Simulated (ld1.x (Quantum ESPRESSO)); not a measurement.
# Pseudopotential generation for iron: TM, LDA (PZ)

Aim: build the potential from the settings below, then test how well it stands in for the atom: other configurations, scattering, ghost states and the plane-wave cutoff that it needs.

Program: ld1.x (Quantum ESPRESSO) 7.5. Reference atom: LDA (PZ), scalar-relativistic, spherical and spin-unpolarised. All values are calculated.

1 further run of the same task is left out (it didn't finish).

## (1) Settings

The settings as typed:

```json
{"element": "iron (Fe, Z = 26)", "type": "norm-conserving Troullier–Martins (Kleinman–Bylander form)", "frozen core": "[Ne]", "valence charge": "16", "reference configuration": "3s2 3p6 3d6 4s0 4p0 (charge +2)", "partial waves": "3s (bound): rc 1.24 bohr; 3p (bound): rc 1.02 bohr; 3d (bound): rc 1.64 bohr", "local potential": "all-electron potential smoothed inside 1.10 bohr (lloc = -1)", "core correction": "Bessel-smoothed model core inside 1.10 bohr"}
```

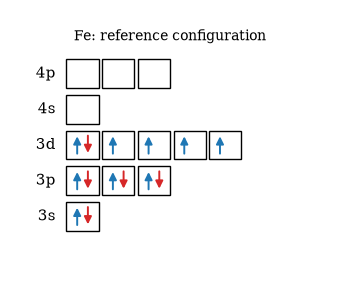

The outer shells as boxes. The arrows follow Hund's rule for the drawing; the calculation itself is spin-unpolarised.

The nodes and maxima of the atom's own shells, from an earlier all-electron run, set the scale for the radii.

All-electron outer shells of the reference configuration (LDA (PZ), scalar-relativistic, ld1.x):

```tsv
shell	level (eV)	outermost node (bohr)	outermost maximum (bohr)
2p	-716.31	–	0.18
3s	-112.05	0.33	0.70
3p	-78.48	0.30	0.72
3d	-26.03	–	0.71
4s	-20.37	1.00	2.15
4p	-14.32	1.08	2.53
4f	-3.69	–	6.80
```

## (2) Generating the potential

File Fe.in:

```
 &input
   title='Fe', zed=26., rel=1, dft='PZ', iswitch=3,
   config='[Ar] 3d6 4s0 4p0',
   nld=3, rlderiv=1.80, eminld=-10.0, emaxld=5.0, deld=0.04
 /
 &inputp
   pseudotype=2, tm=.true., lloc=-1, rcloc=1.10,
   nlcc=.true., new_core_ps=.true., rcore=1.10,
   file_pseudopw='Fe.UPF', file_wfcaegen='ae.wfc', file_wfcncgen='nc.wfc', file_beta='beta', file_chi='chi'
 /
3
3S  1  0   2.00   0.00  1.24  1.24  0.0
3P  2  1   6.00   0.00  1.02  1.02  0.0
3D  3  2   6.00   0.00  1.64  1.64  0.0
 &test
   configts(1)='3s2 3p6 3d6 4s0 4p0'
 /
```

The run is started by

```console
$ ld1.x < Fe.in > Fe.out
```

What the program wrote to Fe.out (without the banner and most projector matrices):

```text
     Program LD1 v.7.5
     --------------------------- All-electron run ----------------------------

     Fe
     scalar relativistic calculation

     atomic number is 26.00
     dft =PZ   lsd =0 sic =0 latt =0  beta=0.20 tr2=1.0E-14
     Exchange-correlation= PZ
                           (   1   1   0   0   0   0   0)
     mesh =1191 r(mesh) = 101.18024 a.u. xmin = -7.00 dx = 0.01250
     1 Ry =  13.60569312 eV, c = 137.03599908

     n l     nl                  e(Ry)          e(Ha)          e(eV)
     1 0     1S 1( 2.00)      -514.6398      -257.3199     -7002.0317
     2 0     2S 1( 2.00)       -61.4572       -30.7286      -836.1684
     2 1     2P 1( 6.00)       -52.6478       -26.3239      -716.3100
     3 0     3S 1( 2.00)        -8.2355        -4.1177      -112.0494
     3 1     3P 1( 6.00)        -5.7680        -2.8840       -78.4775
     3 2     3D 1( 6.00)        -1.9133        -0.9567       -26.0323
     4 0     4S 1( 0.00)        -1.4968        -0.7484       -20.3646
     4 1     4P 1( 0.00)        -1.0527        -0.5263       -14.3227

     final scf error:  1.6E-15 reached in  25 iterations

     Etot =   -2538.498203 Ry,   -1269.249101 Ha,  -34538.027538 eV

     Ekin =    2567.742896 Ry,    1283.871448 Ha,   34935.921855 eV
     Encl =   -6042.668437 Ry,   -3021.334219 Ha,  -82214.692398 eV
     Eh   =    1042.087005 Ry,     521.043502 Ha,   14178.315994 eV
     Exc  =    -105.659666 Ry,     -52.829833 Ha,   -1437.572988 eV

     normalization and overlap integrals

     s(1S/1S) =  1.000000  <r> =   0.0586  <r2> =    0.0046  r(max) =   0.0385
     s(2S/2S) =  1.000000  <r> =   0.2675  <r2> =    0.0845  r(max) =   0.2241
     s(2P/2P) =  1.000000  <r> =   0.2358  <r2> =    0.0683  r(max) =   0.1790
     s(3S/3S) =  1.000000  <r> =   0.8129  <r2> =    0.7635  r(max) =   0.6990
     s(3P/3P) =  1.000000  <r> =   0.8589  <r2> =    0.8708  r(max) =   0.7167
     s(3D/3D) =  1.000000  <r> =   1.0797  <r2> =    1.5123  r(max) =   0.7078
     s(4S/4S) =  1.000000  <r> =   2.4720  <r2> =    6.9273  r(max) =   2.1531
     s(4P/4P) =  1.000000  <r> =   2.9428  <r2> =    9.8705  r(max) =   2.5330

     ------------------------ End of All-electron run ------------------------

     --------------------- Generating NC pseudopotential ---------------------

      Generating local potential from pseudized AE potential:
      Matching radius rcloc =   1.1000

      Local pseudo, rcloc= 1.096 Estimated cut-off energy=    19.89 Ry

      Computing core charge for nlcc:

       r > 1.11 : true rho core
      Core charge pseudized with two Bessel functions
      Integrated core pseudo-charge :   0.02

      Wfc   3S  rcut= 1.242  Using Troullier-Martins method

      Wfc   3P  rcut= 1.017  Using Troullier-Martins method

      Wfc   3D  rcut= 1.635  Using Troullier-Martins method

     ------------------- End of pseudopotential generation -------------------

     [... the all-electron block is printed once more ...]


     Computing logarithmic derivative in   1.79620
     Computing logarithmic derivative in   1.79620
     Computing the partial wave expansion
     R is outside the sphere for l=    0 j= 0.00
     R is outside the sphere for l=    1 j= 0.00
     R is outside the sphere for l=    2 j= 0.00

     ---------------------- Testing the pseudopotential ----------------------

     Fe
     scalar relativistic calculation

     atomic number is 26.00   valence charge is 16.00
     dft =PZ   lsd =0 sic =0 latt =0  beta=0.20 tr2=1.0E-14
     mesh =1191 r(mesh) = 101.18024 xmin = -7.00 dx = 0.01250

     n l     nl             e AE (Ry)        e PS (Ry)    De AE-PS (Ry)
     1 0     3S   1( 2.00)       -8.23548       -8.23548        0.00000
     2 1     3P   1( 6.00)       -5.76799       -5.76806        0.00006
     3 2     3D   1( 6.00)       -1.91334       -1.91335        0.00000
     2 0     4S   1( 0.00)       -1.49677       -1.51895        0.02218  !
     3 1     4P   1( 0.00)       -1.05270       -1.06152        0.00882  !

     eps = 1.9E-16  iter =  6

     Etot =   -2538.498203 Ry,   -1269.249101 Ha,  -34538.027538 eV
     Etotps =  -241.242181 Ry,    -120.621091 Ha,   -3282.267086 eV

     Ekin =     118.054983 Ry,      59.027491 Ha,    1606.219868 eV
     Encl =    -510.049968 Ry,    -255.024984 Ha,   -6939.583339 eV
     Ehrt =     186.216913 Ry,      93.108456 Ha,    2533.610166 eV
     Ecxc =     -24.066900 Ry,     -12.033450 Ha,    -327.446852 eV
     (Ecc =      -0.007837 Ry,      -0.003919 Ha,      -0.106628 eV)
     Epseu=     -11.397209 Ry,      -5.698605 Ha,    -155.066929 eV

     ---------------------- End of pseudopotential test ----------------------
```

It took 1.4 s on 1 thread, shared host. (Generation and the later configuration tests together.)

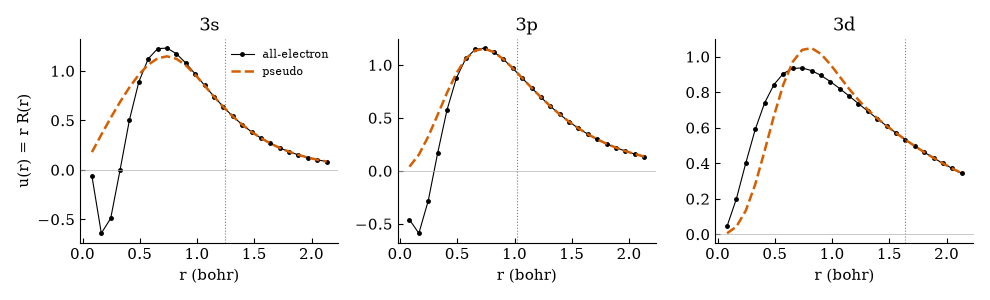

All-electron and pseudo partial waves (3s, 3p, 3d), with the matching radii dotted. The curves join 26 sampled radii, too few to resolve the innermost nodes.

## (3) Testing the new file in other configurations

File Fe.test.in:

```
 &input
   title='Fe', zed=26., rel=1, dft='PZ', iswitch=2,
   config='[Ar] 3d6 4s0 4p0'
 /
 &test
   file_pseudo='Fe.UPF', nconf=10,
   configts(1)='3s2 3p6 3d6 4s0 4p0',
   configts(2)='3s2 3p6 3d6 4s2 4p0',
   configts(3)='3s2 3p6 3d6 4s1 4p0',
   configts(4)='3s2 3p6 3d5 4s0 4p0',
   configts(5)='3s2 3p6 3d5 4s2 4p0',
   configts(6)='3s2 3p6 3d7 4s1 4p0',
   configts(7)='3s2 3p6 3d6 4s1 4p1',
   configts(8)='3s2 3p6 3d7 4s0 4p0',
   configts(9)='3s2 3p6 3d6 4s0 4p0', lsdts(9)=1,
   configts(10)='3s2 3p6 3d6 4s2 4p0', lsdts(10)=1
 /
```

The run is started by

```console
$ ld1.x < Fe.test.in > Fe.test.out
```

Fe.test.out, the pseudopotential blocks:

```text
     ---------------------- Testing the pseudopotential ----------------------

     Fe
     scalar relativistic calculation

     atomic number is 26.00   valence charge is 16.00
     dft =PZ   lsd =0 sic =0 latt =0  beta=0.20 tr2=1.0E-14
     mesh =1191 r(mesh) = 101.18024 xmin = -7.00 dx = 0.01250

     n l     nl             e AE (Ry)        e PS (Ry)    De AE-PS (Ry)
     1 0     3S   1( 2.00)       -8.23548       -8.23548        0.00000
     2 1     3P   1( 6.00)       -5.76799       -5.76806        0.00007
     3 2     3D   1( 6.00)       -1.91334       -1.91335        0.00000
     2 0     4S   1( 0.00)       -1.49677       -1.51895        0.02218  !
     3 1     4P   1( 0.00)       -1.05270       -1.06152        0.00882  !

     eps = 5.3E-15  iter =  6

     Etot =   -2538.498203 Ry,   -1269.249101 Ha,  -34538.027538 eV
     Etotps =  -241.242181 Ry,    -120.621091 Ha,   -3282.267086 eV

     Ekin =     118.054982 Ry,      59.027491 Ha,    1606.219855 eV
     Encl =    -510.049966 Ry,    -255.024983 Ha,   -6939.583320 eV
     Ehrt =     186.216912 Ry,      93.108456 Ha,    2533.610154 eV
     Ecxc =     -24.066900 Ry,     -12.033450 Ha,    -327.446850 eV
     (Ecc =      -0.007837 Ry,      -0.003919 Ha,      -0.106628 eV)
     Epseu=     -11.397209 Ry,      -5.698604 Ha,    -155.066925 eV

     ---------------------- End of pseudopotential test ----------------------

     ---------------------- Testing the pseudopotential ----------------------

     Fe
     [...]
     n l     nl             e AE (Ry)        e PS (Ry)    De AE-PS (Ry)
     1 0     3S   1( 2.00)       -6.87296       -6.85305       -0.01991  !
     2 1     3P   1( 6.00)       -4.40452       -4.38642       -0.01810  !
     3 2     3D   1( 6.00)       -0.56965       -0.55261       -0.01704  !
     2 0     4S   1( 2.00)       -0.40342       -0.40949        0.00607  !
     3 1     4P   1( 0.00)       -0.10550       -0.10365       -0.00185

     eps = 7.8E-16  iter = 18

     Etot =   -2540.370445 Ry,   -1270.185223 Ha,  -34563.500698 eV
     Etotps =  -243.140652 Ry,    -121.570326 Ha,   -3308.097104 eV
     dEtot_ae =      -1.872243 Ry
     dEtot_ps =      -1.898471 Ry,   Delta E=       0.026229 Ry

     [...]
     ---------------------- End of pseudopotential test ----------------------

     ---------------------- Testing the pseudopotential ----------------------

     Fe
     [...]
     n l     nl             e AE (Ry)        e PS (Ry)    De AE-PS (Ry)
     1 0     3S   1( 2.00)       -7.50543       -7.49311       -0.01232  !
     2 1     3P   1( 6.00)       -5.03768       -5.02658       -0.01110  !
     3 2     3D   1( 6.00)       -1.19594       -1.18566       -0.01028  !
     2 0     4S   1( 1.00)       -0.92859       -0.94114        0.01255  !
     3 1     4P   1( 0.00)       -0.55469       -0.55653        0.00184

     eps = 8.7E-15  iter = 10

     Etot =   -2539.710356 Ry,   -1269.855178 Ha,  -34554.519721 eV
     Etotps =  -242.471334 Ry,    -121.235667 Ha,   -3298.990555 eV
     dEtot_ae =      -1.212153 Ry
     dEtot_ps =      -1.229152 Ry,   Delta E=       0.016999 Ry

     [...]
     ---------------------- End of pseudopotential test ----------------------

     ---------------------- Testing the pseudopotential ----------------------

     Fe
     [...]
     n l     nl             e AE (Ry)        e PS (Ry)    De AE-PS (Ry)
     1 0     3S   1( 2.00)       -9.60696       -9.60898        0.00202
     2 1     3P   1( 6.00)       -7.12183       -7.12324        0.00141
     3 2     3D   1( 5.00)       -3.19807       -3.18949       -0.00858  !
     2 0     4S   1( 0.00)       -2.30301       -2.34156        0.03856  !
     3 1     4P   1( 0.00)       -1.76774       -1.78705        0.01931  !

     eps = 1.3E-15  iter =  9

     Etot =   -2535.960388 Ry,   -1267.980194 Ha,  -34503.498805 eV
     Etotps =  -238.707277 Ry,    -119.353639 Ha,   -3247.777957 eV
     dEtot_ae =       2.537815 Ry
     dEtot_ps =       2.534904 Ry,   Delta E=       0.002911 Ry

     [...]
     ---------------------- End of pseudopotential test ----------------------

     ---------------------- Testing the pseudopotential ----------------------

     Fe
     [...]
     n l     nl             e AE (Ry)        e PS (Ry)    De AE-PS (Ry)
     1 0     3S   1( 2.00)       -7.98208       -7.95055       -0.03153  !
     2 1     3P   1( 6.00)       -5.49970       -5.47081       -0.02888  !
     3 2     3D   1( 5.00)       -1.60355       -1.56953       -0.03402  !
     2 0     4S   1( 2.00)       -1.05132       -1.06441        0.01309  !
     3 1     4P   1( 0.00)       -0.63847       -0.63903        0.00056

     eps = 4.1E-15  iter = 15

     Etot =   -2539.306506 Ry,   -1269.653253 Ha,  -34549.025072 eV
     Etotps =  -242.100961 Ry,    -121.050481 Ha,   -3293.951382 eV
     dEtot_ae =      -0.808304 Ry
     dEtot_ps =      -0.858780 Ry,   Delta E=       0.050476 Ry

     [...]
     ---------------------- End of pseudopotential test ----------------------

     ---------------------- Testing the pseudopotential ----------------------

     Fe
     [...]
     n l     nl             e AE (Ry)        e PS (Ry)    De AE-PS (Ry)
     1 0     3S   1( 2.00)       -6.54119       -6.53124       -0.00994  !
     2 1     3P   1( 6.00)       -4.08239       -4.07311       -0.00928  !
     3 2     3D   1( 7.00)       -0.29864       -0.29256       -0.00608  !
     2 0     4S   1( 1.00)       -0.32898       -0.33545        0.00647  !
     3 1     4P   1( 0.00)       -0.07088       -0.07039       -0.00049

     eps = 2.1E-15  iter = 19

     Etot =   -2540.431354 Ry,   -1270.215677 Ha,  -34564.329409 eV
     Etotps =  -243.184451 Ry,    -121.592226 Ha,   -3308.693014 eV
     dEtot_ae =      -1.933152 Ry
     dEtot_ps =      -1.942270 Ry,   Delta E=       0.009118 Ry

     [...]
     ---------------------- End of pseudopotential test ----------------------

     ---------------------- Testing the pseudopotential ----------------------

     Fe
     [...]
     n l     nl             e AE (Ry)        e PS (Ry)    De AE-PS (Ry)
     1 0     3S   1( 2.00)       -6.99981       -6.98499       -0.01482  !
     2 1     3P   1( 6.00)       -4.53155       -4.51808       -0.01347  !
     3 2     3D   1( 6.00)       -0.69231       -0.67940       -0.01291  !
     2 0     4S   1( 1.00)       -0.48253       -0.49140        0.00887  !
     3 1     4P   1( 1.00)       -0.16568       -0.16544       -0.00024

     eps = 6.9E-15  iter = 17

     Etot =   -2540.063399 Ry,   -1270.031700 Ha,  -34559.323122 eV
     Etotps =  -242.825089 Ry,    -121.412545 Ha,   -3303.803650 eV
     dEtot_ae =      -1.565196 Ry
     dEtot_ps =      -1.582908 Ry,   Delta E=       0.017712 Ry

     [...]
     ---------------------- End of pseudopotential test ----------------------

     ---------------------- Testing the pseudopotential ----------------------

     Fe
     [...]
     n l     nl             e AE (Ry)        e PS (Ry)    De AE-PS (Ry)
     1 0     3S   1( 2.00)       -7.11165       -7.10714       -0.00451
     2 1     3P   1( 6.00)       -4.65524       -4.65083       -0.00441
     3 2     3D   1( 7.00)       -0.86763       -0.86690       -0.00073
     2 0     4S   1( 0.00)       -0.81037       -0.82249        0.01212  !
     3 1     4P   1( 0.00)       -0.46767       -0.47082        0.00315

     eps = 4.4E-15  iter =  9

     Etot =   -2539.866303 Ry,   -1269.933151 Ha,  -34556.641492 eV
     Etotps =  -242.610228 Ry,    -121.305114 Ha,   -3300.880308 eV
     dEtot_ae =      -1.368100 Ry
     dEtot_ps =      -1.368047 Ry,   Delta E=      -0.000054 Ry

     [...]
     ---------------------- End of pseudopotential test ----------------------

     ---------------------- Testing the pseudopotential ----------------------

     Fe
     [...]
     n l     nl             e AE (Ry)        e PS (Ry)    De AE-PS (Ry)
     1 0     3S   1( 1.00)       -8.34322       -8.34837        0.00515  !
     2 1     3P   1( 3.00)       -5.87327       -5.88394        0.01066  !
     3 2     3D   1( 5.00)       -2.01049       -2.01860        0.00811  !
     2 0     4S   1( 0.00)       -1.53062       -1.55188        0.02125  !
     3 1     4P   1( 0.00)       -1.07570       -1.08439        0.00869  !
     1 0     3S   2( 1.00)       -8.04376       -8.02922       -0.01454  !
     2 1     3P   2( 3.00)       -5.58150       -5.56131       -0.02020  !
     3 2     3D   2( 1.00)       -1.74582       -1.73167       -0.01415  !
     2 0     4S   2( 0.00)       -1.43689       -1.45749        0.02060  !
     3 1     4P   2( 0.00)       -1.01015       -1.01742        0.00727  !

     eps = 6.6E-15  iter = 29

     Etot =   -2538.762063 Ry,   -1269.381032 Ha,  -34541.617542 eV
     Etotps =  -241.528019 Ry,    -120.764009 Ha,   -3286.156102 eV
     dEtot_ae =      -0.263860 Ry
     dEtot_ps =      -0.285837 Ry,   Delta E=       0.021977 Ry

     [...]
     ---------------------- End of pseudopotential test ----------------------

     ---------------------- Testing the pseudopotential ----------------------

     Fe
     [...]
     n l     nl             e AE (Ry)        e PS (Ry)    De AE-PS (Ry)
     1 0     3S   1( 1.00)       -6.97799       -6.96328       -0.01470  !
     2 1     3P   1( 3.00)       -4.50726       -4.49965       -0.00761  !
     3 2     3D   1( 5.00)       -0.66212       -0.65288       -0.00924  !
     2 0     4S   1( 1.00)       -0.42649       -0.43249        0.00600  !
     3 1     4P   1( 0.00)       -0.11516       -0.11348       -0.00168
     1 0     3S   2( 1.00)       -6.68435       -6.65043       -0.03393  !
     2 1     3P   2( 3.00)       -4.22152       -4.18388       -0.03765  !
     3 2     3D   2( 1.00)       -0.41365       -0.38440       -0.02925  !
     2 0     4S   2( 1.00)       -0.37314       -0.37808        0.00493
     3 1     4P   2( 0.00)       -0.09551       -0.09338       -0.00212

     eps = 5.3E-15  iter = 16

     Etot =   -2540.619508 Ry,   -1270.309754 Ha,  -34566.889373 eV
     Etotps =  -243.409726 Ry,    -121.704863 Ha,   -3311.758041 eV
     dEtot_ae =      -2.121306 Ry
     dEtot_ps =      -2.167545 Ry,   Delta E=       0.046240 Ry

     [...]
     ---------------------- End of pseudopotential test ----------------------
```

Excitation and ionisation energies from 3s2 3p6 3d6 4s0 4p0, with the error of the potential. Spin-polarised rows fill open shells by Hund's rule and count from the unpolarised reference.

```tsv
valence configuration	charge	ΔE all-electron (eV)	error AE − PS (meV)
3s2 3p6 3d6 4s2 4p0	0	-25.473	+357
3s2 3p6 3d6 4s1 4p0	+1	-16.492	+231
3s2 3p6 3d5 4s0 4p0	+3	34.529	+40
3s2 3p6 3d5 4s2 4p0	+1	-10.998	+687
3s2 3p6 3d7 4s1 4p0	0	-26.302	+124
3s2 3p6 3d6 4s1 4p1	0	-21.296	+241
3s2 3p6 3d7 4s0 4p0	+1	-18.614	-0.7
3s2 3p6 3d6 4s0 4p0 (spin-polarised)	+2	-3.590	+299
3s2 3p6 3d6 4s2 4p0 (spin-polarised)	0	-28.862	+629
```

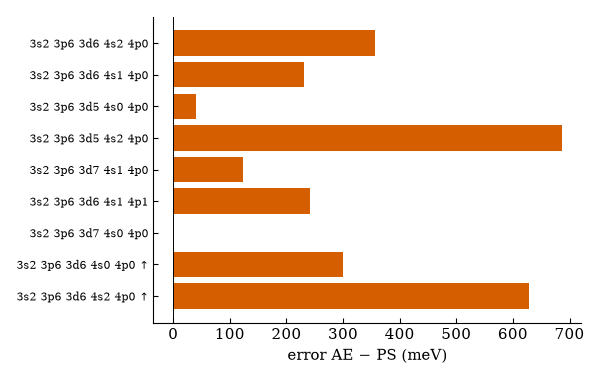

Error of the potential in each test configuration; ↑ marks spin-polarised tests.

## (4) Logarithmic derivatives

Taken from the files of the generation run. The phase is arctan(r·u′/u) with u = r·R, unwrapped, with energies in Ry. A pole is an energy at which the radial function vanishes at the test radius. The pseudo phase is shifted by a multiple of π to meet the all-electron one at the reference energy. Levels narrower than the energy grid can be missing from the poles. The last column is the largest difference on the grid between −1 and +1 Ry.

| channel | radius (bohr) | reference (Ry) | poles AE | poles PS | window around the reference with phases within 0.05 rad (Ry) | largest difference near zero (rad) |
| --- | --- | --- | --- | --- | --- | --- |
| s | 1.80 | -8.24 | -8.06 | -8.06, 4.82 | below -1.5 | 0.163 |
| p | 1.80 | -5.77 | -5.49 | -5.49 | below -0.2 | 0.154 |
| d | 1.80 | -1.91 | -1.28 | -1.27 | below 1.2 | 0.030 |

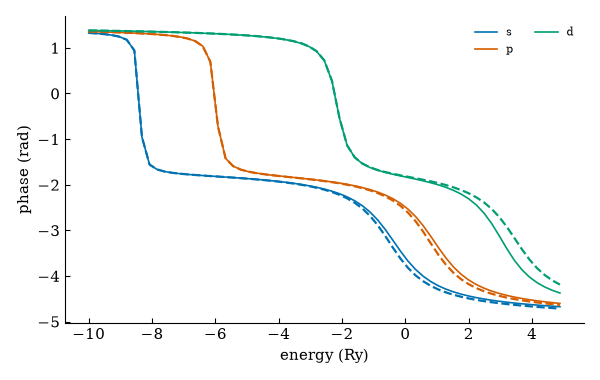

All-electron (solid) and pseudo (dashed) phases against energy.

## (5) Cutoff and ghost test in a Bessel basis

A separate test, outside the generator: the pseudo-atom's Hamiltonian at the reference potential is diagonalised in spherical Bessel functions j_l(qr) that vanish at 20 bohr, with q² up to the cutoff.

All-electron valence levels (Ry): 3s -8.2355, 4s -1.4968, 3p -5.7680, 4p -1.0527, 3d -1.9133. The lowest levels of each channel (Ry) by cutoff; the last column sums, over occupied levels, occupation times the distance from the level at 400 Ry. A positive value at high cutoff is not a bound level.

| cutoff (Ry) | s #1 | s #2 | p #1 | p #2 | d #1 | f #1 | Σ f·Δε (mRy) |
| --- | --- | --- | --- | --- | --- | --- | --- |
| 8 | -7.5623 | -1.3600 | -2.9635 | -0.7334 | -0.7083 | -0.2704 | 25403.8 |
| 15 | -8.1238 | -1.4919 | -4.3464 | -0.8926 | -0.7892 | -0.2706 | 15497.9 |
| 30 | -8.1735 | -1.5166 | -5.4981 | -1.0172 | -1.0484 | -0.2707 | 6933.2 |
| 45 | -8.2174 | -1.5176 | -5.7351 | -1.0512 | -1.5125 | -0.2707 | 2639.0 |
| 70 | -8.2328 | -1.5181 | -5.7657 | -1.0606 | -1.8849 | -0.2707 | 189.9 |
| 100 | -8.2343 | -1.5187 | -5.7668 | -1.0615 | -1.9128 | -0.2707 | 12.9 |
| 110 | -8.2349 | -1.5188 | -5.7673 | -1.0615 | -1.9130 | -0.2707 | 7.2 |
| 160 | -8.2354 | -1.5189 | -5.7680 | -1.0615 | -1.9132 | -0.2707 | 1.0 |
| 180 | -8.2354 | -1.5189 | -5.7680 | -1.0615 | -1.9133 | -0.2707 | 0.4 |
| 230 | -8.2355 | -1.5190 | -5.7680 | -1.0615 | -1.9133 | -0.2707 | 0.0 |
| 400 | -8.2355 | -1.5190 | -5.7680 | -1.0615 | -1.9133 | -0.2707 | 0.0 |

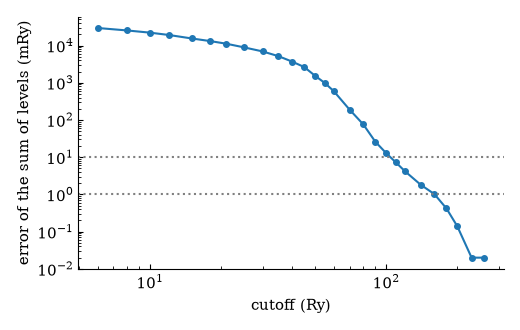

Occupation-weighted error of the valence levels against the cutoff; the dotted lines mark 10 and 1 mRy.

The sum stays within 10 mRy from 110 Ry and within 1 mRy from 180 Ry. The sum leaves out empty levels, which can need more. Ghost test: no level below the all-electron spectrum of its channel (s, p, d, f tested).

## (6) Outcome

| quantity | value |
| --- | --- |
| cutoffs for 10 and 1 mRy, occupied levels | 110 Ry and 180 Ry |
| bound ghosts | none found |
| largest test error (AE − PS), unpolarised tests | +687 meV, for 3s2 3p6 3d5 4s2 4p0 |
| largest phase difference near zero energy, channels read | 0.163 rad |

The worst unpolarised test, 3s2 3p6 3d5 4s2 4p0, is off by 687 meV on 11.0 eV; by total energies transferability rates as poor. It counts as hard, with 110 Ry needed at the looser tolerance. The Bessel-basis test finds no level below the valence levels. Near zero energy the largest phase difference among the channels read is 0.16 rad, in the s channel. These are tests on the free atom; a crystal test is still owed.
